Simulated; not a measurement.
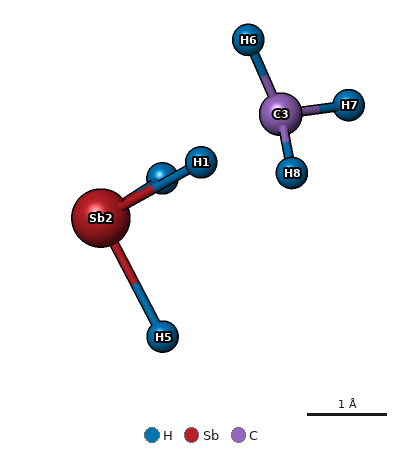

CH6Sb (multiplicity 2) (started from a transition state, displaced along its imaginary mode), before the relaxation. A ball-and-stick model, seen from a free direction.

The calculation used UKS PBE0-D4/def2-TZVP.

Input
```yaml
crystal:
  periodic: [false, false, false]
  atoms:
    - {symbol: H, position_ang: [-0.232495, 0.135993, 0.149649]}
    - {symbol: Sb, position_ang: [-0.232334, 1.923830, 0.500523]}
    - {symbol: C, position_ang: [-0.315413, -1.367405, -0.125777]}
    - {symbol: H, position_ang: [1.379601, 1.899932, 1.091078]}
    - {symbol: H, position_ang: [0.342736, 2.328006, -1.065099]}
    - {symbol: H, position_ang: [-0.856367, -1.831239, 0.714070]}
    - {symbol: H, position_ang: [0.752253, -1.632404, -0.170660]}
    - {symbol: H, position_ang: [-0.838080, -1.456814, -1.093682]}
basis:
  gaussian: {orbitals: def2-TZVP}
magnetization: {spin_polarized: true, initial_magnetization: 1}
hamiltonian: {xc: pbe0, dispersion: d4}
relax: {f_tol: 0.005, max_steps: 200}
```

### Predict the outcome.

H1 moves most after the best rigid fit: 1.42 Å. Largest moves by element: H 1.42 Å, Sb 0.73 Å, C 0.19 Å. Near-neighbour distances that change, for instance: H1–Sb2 1.822 → 3.706 Å, H1–C3 1.531 → 1.090 Å, C3–H6 1.101 → 1.090 Å, Sb2–H4 1.717 → 1.711 Å. New bonds form: H1–C3 (1.53 → 1.09 Å). Bonds break: H1–Sb2 (1.82 → 3.71 Å). Among the angles between lasting bonds that change: H6–C3–H7 114.0° → 109.5°. The energy falls by 147.4 kJ/mol in 25 accepted moves (30 points after the start). The largest force component goes from 2.5 to 0.0026 eV/Å. The line search rejected the trial steps at points 14, 17, 21, 24, 28 of the run, counted from 0. The forces were under the threshold at step 15 (counted from 0), but the run went on from there. The run took of the order of 2.8 core-minutes on a shared host.

Step by step:

```json
{"step": "0", "E − E(0), kJ/mol": "0.00", "largest force component, eV/Å": "2.5110", "note": ""}
{"step": "1", "E − E(0), kJ/mol": "-51.41", "largest force component, eV/Å": "3.1460", "note": ""}
{"step": "2", "E − E(0), kJ/mol": "-100.90", "largest force component, eV/Å": "1.7710", "note": ""}
{"step": "3", "E − E(0), kJ/mol": "-123.70", "largest force component, eV/Å": "1.0770", "note": ""}
{"step": "4", "E − E(0), kJ/mol": "-140.56", "largest force component, eV/Å": "1.0530", "note": ""}
{"step": "5", "E − E(0), kJ/mol": "-144.63", "largest force component, eV/Å": "0.4005", "note": ""}
{"step": "6", "E − E(0), kJ/mol": "-144.73", "largest force component, eV/Å": "0.2310", "note": ""}
{"step": "7", "E − E(0), kJ/mol": "-146.38", "largest force component, eV/Å": "0.0190", "note": ""}
{"step": "8", "E − E(0), kJ/mol": "-146.52", "largest force component, eV/Å": "0.0174", "note": ""}
{"step": "9", "E − E(0), kJ/mol": "-146.57", "largest force component, eV/Å": "0.0286", "note": ""}
{"step": "10", "E − E(0), kJ/mol": "-146.60", "largest force component, eV/Å": "0.0355", "note": ""}
{"step": "11", "E − E(0), kJ/mol": "-146.63", "largest force component, eV/Å": "0.0743", "note": ""}
{"step": "12", "E − E(0), kJ/mol": "-146.66", "largest force component, eV/Å": "0.0530", "note": ""}
{"step": "13", "E − E(0), kJ/mol": "-146.71", "largest force component, eV/Å": "0.0968", "note": ""}
{"step": "14", "E − E(0), kJ/mol": "-143.89", "largest force component, eV/Å": "0.6423", "note": "rejected"}
{"step": "15", "E − E(0), kJ/mol": "-146.86", "largest force component, eV/Å": "0.0043", "note": ""}
{"step": "16", "E − E(0), kJ/mol": "-146.94", "largest force component, eV/Å": "0.0630", "note": ""}
{"step": "17", "E − E(0), kJ/mol": "-146.89", "largest force component, eV/Å": "0.1987", "note": "rejected"}
{"step": "18", "E − E(0), kJ/mol": "-147.01", "largest force component, eV/Å": "0.0385", "note": ""}
{"step": "19", "E − E(0), kJ/mol": "-147.08", "largest force component, eV/Å": "0.0830", "note": ""}
{"step": "21", "E − E(0), kJ/mol": "-146.25", "largest force component, eV/Å": "0.4338", "note": "rejected"}
{"step": "22", "E − E(0), kJ/mol": "-147.22", "largest force component, eV/Å": "0.0047", "note": ""}
{"step": "23", "E − E(0), kJ/mol": "-147.29", "largest force component, eV/Å": "0.0288", "note": ""}
{"step": "24", "E − E(0), kJ/mol": "-147.08", "largest force component, eV/Å": "0.2666", "note": "rejected"}
{"step": "25", "E − E(0), kJ/mol": "-147.31", "largest force component, eV/Å": "0.0336", "note": ""}
{"step": "26", "E − E(0), kJ/mol": "-147.35", "largest force component, eV/Å": "0.0366", "note": ""}
{"step": "27", "E − E(0), kJ/mol": "-147.35", "largest force component, eV/Å": "0.0700", "note": ""}
{"step": "28", "E − E(0), kJ/mol": "-146.96", "largest force component, eV/Å": "0.2187", "note": "rejected"}
{"step": "29", "E − E(0), kJ/mol": "-147.39", "largest force component, eV/Å": "0.0017", "note": ""}
{"step": "30", "E − E(0), kJ/mol": "-147.39", "largest force component, eV/Å": "0.0026", "note": ""}
```

The structure at the end:

```xyz
8

H     0.7920   -0.8389    0.0660
Sb   -0.4516    2.6187    0.5474
C    -0.1298   -1.3853   -0.1327
H     1.0367    2.0402    1.1631
H     0.0633    2.2672   -1.0462
H    -0.7821   -1.3272    0.7385
H     0.1043   -2.4289   -0.3423
H    -0.6328   -0.9459   -0.9937
```

The end point in the same view:

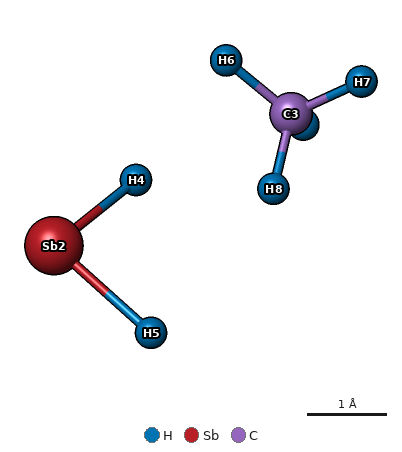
